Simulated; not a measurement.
# H6Si2: molecular dynamics, part 2 of 2

Aim: follow the molecule's vibrations and see whether its bonds hold. The start is relaxed first. Runs: 40 steps of 2.5 fs at constant energy (fourth-order Milne integrator), with velocities drawn for 700 K; 150 steps of 1 fs under a Nosé-Hoover thermostat at 1500 K. SMILES of the start: [SiH3][SiH3].

RKS revPBE-D4/def2-SVP.

## (8) What the atoms did

The trajectory, every 11 steps (energies from step 0):

| time (fs) | T (K) | potential energy change (meV/atom) | conserved energy change (meV/atom) |
| --- | --- | --- | --- |
| 0.0 | 1500 | 0.0 | 0.00 |
| 11.0 | 404 | 108.6 | 1.43 |
| 22.0 | 1013 | 56.0 | 1.21 |
| 33.0 | 693 | 94.3 | 1.07 |
| 44.0 | 1082 | 74.4 | 1.79 |
| 55.0 | 959 | 103.4 | 1.59 |
| 66.0 | 1195 | 106.3 | 2.23 |
| 77.0 | 1200 | 121.2 | 2.29 |
| 88.0 | 1598 | 96.0 | 2.24 |
| 99.0 | 1155 | 146.0 | 1.95 |
| 110.0 | 2155 | 54.8 | 0.84 |
| 121.0 | 652 | 206.4 | 3.24 |
| 132.0 | 2285 | 53.0 | 1.46 |
| 143.0 | 1298 | 151.9 | 2.10 |
| 150.0 | 2201 | 67.0 | 1.50 |

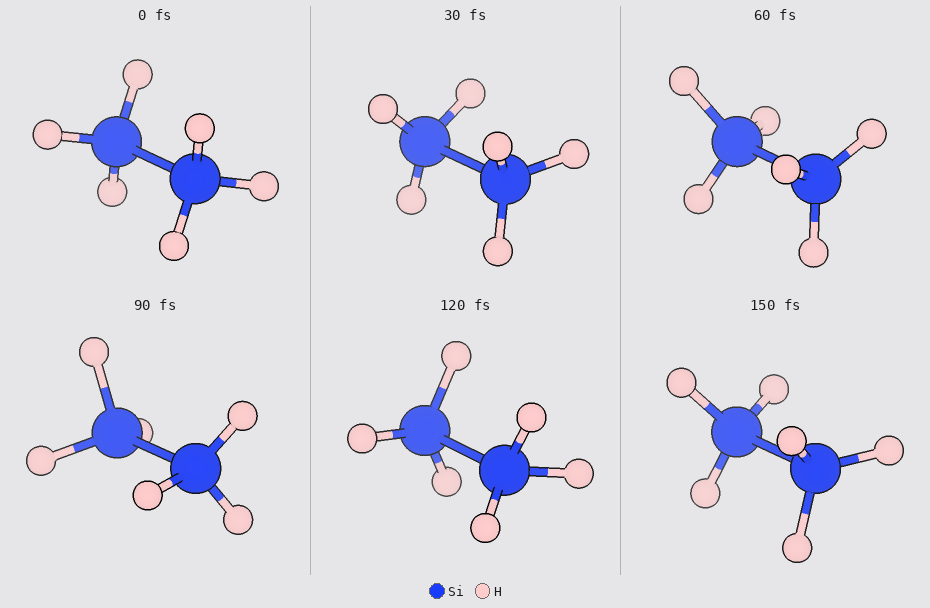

Six frames of the run, seen from a free direction. Sticks join atoms within a bonding distance in each frame.

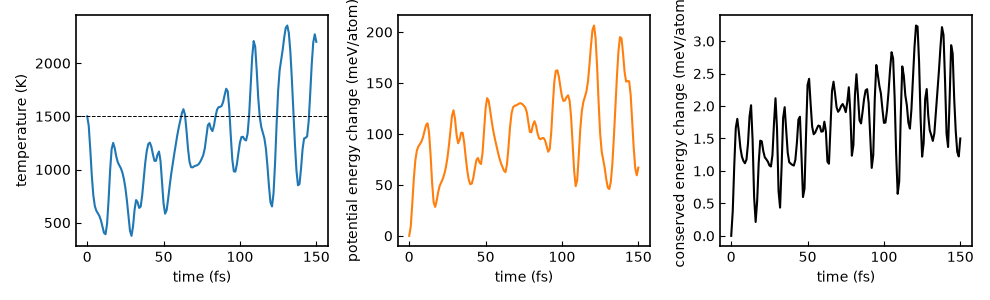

Traces against time; each panel has its own scale. The dashed line is the set temperature.

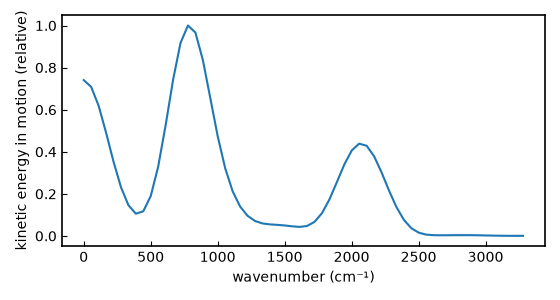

Power spectrum of the mass-weighted velocities; a run of 150 fs resolves no finer than about 440 cm⁻¹.

Maxima of the velocity power spectrum (cm⁻¹, relative height; resolution about 440 cm⁻¹): 780 (100), 2060 (44).

## (9) Frames from the trajectory

Positions (Å) and forces (eV/Å):

```xyz
8
time_fs=19.0 T=1124 dE=0.3455
Si    0.045    0.067    0.037    1.441   -0.723   -1.396
H     0.821   -0.198    1.313    0.006    0.083   -0.271
H     0.923    0.698   -1.160   -0.623   -0.559    1.198
H    -1.045    0.953    0.310   -1.007    1.091    0.354
Si   -1.084   -1.874   -0.769    1.523   -1.255   -0.458
H    -2.376   -1.977   -0.091   -0.715   -0.064    0.399
H    -1.348   -1.774   -2.278    0.110    0.017    0.436
H    -0.282   -3.276   -0.504   -0.735    1.410   -0.263
8
time_fs=38.0 T=1063 dE=0.5128
Si    0.025    0.060    0.028    1.193    0.735   -0.001
H     1.165   -0.191    1.041   -0.478   -0.139   -0.296
H     0.773    0.897   -1.077   -0.593   -0.596    0.456
H    -0.897    1.038    0.726   -0.087   -0.165   -0.114
Si   -1.088   -1.896   -0.776    1.131   -0.144    0.773
H    -2.497   -1.639   -0.228    0.305   -0.554   -0.323
H    -0.959   -1.686   -2.290   -0.250   -0.515    0.416
H    -0.252   -3.202   -0.137   -1.222    1.376   -0.911
8
time_fs=56.0 T=1057 dE=0.7671
Si    0.039    0.072    0.032   -1.352   -0.117    0.785
H     1.194   -0.596    0.715    0.206    0.373    0.075
H     0.368    0.847   -1.194    0.217    0.363    0.027
H    -0.959    0.810    1.051    1.043   -0.505   -0.896
Si   -1.067   -1.838   -0.764   -1.459   -3.289   -0.004
H    -2.634   -2.120   -0.787    0.849    0.895    0.325
H    -0.866   -2.397   -2.173    0.475    0.660    0.030
H    -0.713   -3.262   -0.001    0.021    1.619   -0.343
8
time_fs=75.0 T=1102 dE=1.0219
Si    0.021    0.042    0.012    0.160    0.245    2.452
H     1.494   -0.180    0.367   -0.292   -0.372   -0.029
H     0.162    1.190   -0.821   -0.141    1.199   -1.338
H    -0.562    0.731    1.362    0.286   -0.854   -1.083
Si   -1.095   -1.903   -0.778   -0.810    2.620    0.281
H    -2.537   -1.218   -0.945    1.133   -1.161   -0.056
H    -0.160   -2.037   -1.903   -0.087   -0.627   -0.678
H    -0.736   -2.563    0.469   -0.248   -1.051    0.452
8
time_fs=94.0 T=1318 dE=1.0245
Si    0.044    0.078    0.023   -0.346   -0.842   -0.673
H     1.488   -0.346   -0.141   -0.064    0.602   -0.022
H    -0.580    1.207   -0.794    0.564   -0.158    0.266
H    -0.345    0.114    1.441    0.003    0.337    0.591
Si   -1.061   -1.854   -0.739   -0.425    0.837   -3.191
H    -2.371   -1.683   -1.562    0.464    0.746    0.266
H    -0.501   -2.853   -1.745    0.833    0.572   -0.100
H    -1.621   -2.888   -0.048   -1.030   -2.094    2.864
8
time_fs=112.0 T=1668 dE=0.8374
Si    0.050    0.053    0.045   -0.298    1.111   -3.109
H     1.490    0.309   -0.537   -0.863   -0.297    0.252
H    -0.848    1.293   -0.465    0.761   -0.931    0.400
H     0.141    0.231    1.427    0.144    0.083    2.387
Si   -1.111   -1.905   -0.782    3.159    1.826   -1.262
H    -1.818   -1.202   -1.851   -0.596   -0.204   -0.644
H     0.120   -2.691   -1.201   -0.636   -0.353   -0.060
H    -1.801   -2.268    0.349   -1.671   -1.234    2.036
8
time_fs=131.0 T=2354 dE=0.3674
Si    0.046    0.064    0.047   -1.058    1.045   -0.653
H     1.121    0.444   -0.985   -0.350    0.037    0.389
H    -1.088    1.271    0.191    1.308   -1.278   -0.185
H     0.697   -0.152    1.376    0.009   -0.071    0.127
Si   -1.081   -1.873   -0.788    0.436   -0.796    2.703
H    -1.607   -1.766   -2.075   -0.744    0.466   -2.256
H    -0.264   -3.168   -0.767    0.012    0.435    0.053
H    -2.295   -2.163    0.114    0.386    0.160   -0.178
8
time_fs=150.0 T=2201 dE=0.5356
Si    0.031    0.070    0.023    0.544   -0.965    0.691
H     0.816    0.765   -1.128   -0.383   -0.191    0.788
H    -1.017    0.925    0.772    0.677   -0.127   -0.340
H     0.984   -0.744    1.060   -0.592    1.247   -0.795
Si   -1.072   -1.871   -0.766   -1.545    0.428    0.127
H    -0.950   -1.899   -2.272   -0.105   -0.198    0.062
H    -0.412   -3.111   -0.163   -0.344    0.258   -0.135
H    -2.682   -1.697   -0.378    1.748   -0.452   -0.399
```

On run 2: Against a set 1500 K the second half averages 1490 K with a spread of 428 K. The conserved energy strays from its start by at most 3.24 meV/atom, 2.7 % of the mean kinetic energy, fair for a step of 1 fs. No bond forms or breaks.

## (10) Outcome

What follows sums up all 2 parts.

```
                                     quantity                                     value
                      relaxation of the start                  11 moves, 0.303 eV lower
                                run 1: length                        40 steps of 2.5 fs
      run 1: temperature, first and last step                             700 and 119 K
              run 1: temperature, second half             mean 349 K, from 102 to 598 K
         run 1: potential energy, second half   +37 meV/atom from this run's first step
    run 1: largest change of the total energy                            10.88 meV/atom
                run 1: bonds formed or broken                                         0
                                run 2: length                         150 steps of 1 fs
      run 2: temperature, first and last step                           1500 and 2201 K
              run 2: temperature, second half           mean 1490 K, from 652 to 2354 K
         run 2: potential energy, second half  +119 meV/atom from this run's first step
run 2: largest change of the conserved energy                             3.24 meV/atom
                run 2: bonds formed or broken                                         0
```

In words: Mean temperatures of the second halves: 349 K, 1490 K. No bond formed or broke in any run. A run of 150 fs with 8 atoms shows the motion but fixes no equilibrium value. The nuclei move classically, without zero-point motion, which matters most for hydrogen.

Wall times with 8 atoms in the input: revPBE-D4/def2-SVP relaxation, 17 s; revPBE-D4/def2-SVP dynamics (2 runs), 51 s to 3.1 min each. They ran on one thread of Arm Neoverse V2. Launch command: `dft run input.yaml --threads 1 --pin off --max-ram 2048MiB --backend cpu --events-out ev --progress --plain --runs-dir out`. The times give a sense of scale, and aren't a controlled comparison. The hosts were shared, and the program was a development build.
